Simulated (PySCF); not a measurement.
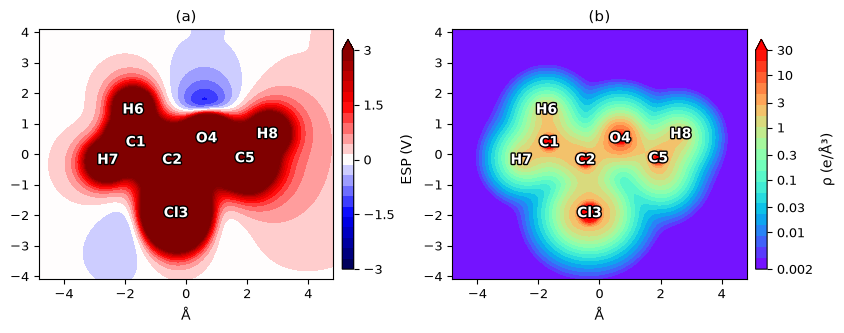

Figure 1: C3H5ClO (SMILES C=C(Cl)OC). (a) molecular electrostatic potential; (b) total electron density on the plane of atoms C2, C1 and H6.

Geometry: GFN2-xTB.

Computed with PySCF, PBE0/pcSseg-1, SCF density, gas phase, non-relativistic.

| atom | x (Å) | y (Å) | z (Å) |
| --- | --- | --- | --- |
| C | 1.9459 | -0.2177 | 0.2676 |
| C | 0.7041 | 0.1942 | 0.0597 |
| Cl | 0.3389 | 1.8972 | 0.0402 |
| O | -0.3078 | -0.6585 | -0.1622 |
| C | -1.6356 | -0.1803 | -0.2172 |
| H | 2.1622 | -1.2689 | 0.2804 |
| H | 2.7506 | 0.4741 | 0.4137 |
| H | -2.2513 | -1.0592 | -0.3974 |
| H | -1.9293 | 0.2890 | 0.7257 |
| H | -1.7689 | 0.5347 | -1.0331 |

Question: Describe what can be read from this map.

Answer: The section cuts through C, Cl, O and H sites. C–C (1.32 Å): ρ is about 2.3 e/Å³ halfway. C–O (1.34 Å): ρ is about 2.4 e/Å³ halfway. C–Cl (1.74 Å): the density is about 1.4 e/Å³ at the midpoint. C–H (1.07 Å): ρ at the midpoint is about 2 e/Å³. C–O (1.41 Å): the density is about 2 e/Å³ at the midpoint, with its minimum of 1.7 e/Å³ about 0.5 Å from C. Outside the dense part of the molecule the potential is most negative (−1.3 V) near O4.

The PBE0/pcSseg-1 NMR shielding run behind this (10 atoms in its input) took 11 s on one thread of Arm Neoverse V1, with a peak memory of 0.51 GiB. The host was shared with other jobs, which can slow a run.
